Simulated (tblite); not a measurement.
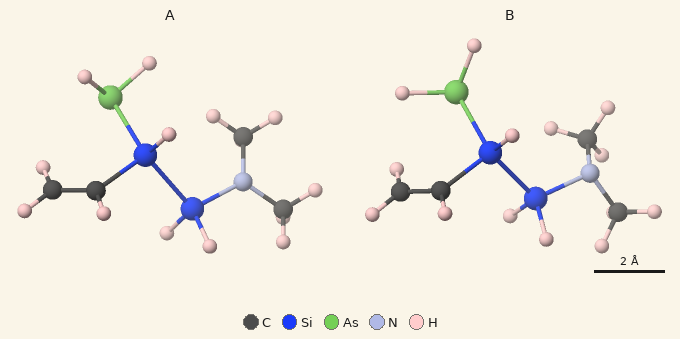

Two geometries of C4H14AsNSi2, drawn at one scale. One is the start of a relaxation, the other its converged end. A ball-and-stick model, seen at a tilt.

Level of theory: GFN2-xTB geometry optimisation, gas phase in tblite 0.8.0. 

**Which geometry has the lower energy?**

Structure A is the relaxed one. The largest move after the best rigid fit is that of an H atom, 1.02 Å. Largest moves by element: H 1.02 Å, As 0.44 Å, N 0.38 Å, Si 0.33 Å, C 0.27 Å. Among the contacts that change: Si–Si 2.214 → 2.324 Å, As–H 1.564 → 1.499 Å, C–H 1.132 → 1.086 Å, N–Si 1.769 → 1.724 Å. Bond angles that change, for instance: H–As–H 105.9° → 89.2°, Si–As–H 108.1° → 91.9°, Si–N–C 105.2° → 120.3°. Among other motions, groups turn about As–Si by about 35°. After 137 geometry steps the energy has fallen by 144.9 kJ/mol.

Time and hardware: the GFN2-xTB geometry optimisation behind this (22 atoms in its input) took 5.1 s on one thread of Intel Xeon at 2.5 GHz, with a peak memory of 0.18 GiB. The host was shared with other jobs.
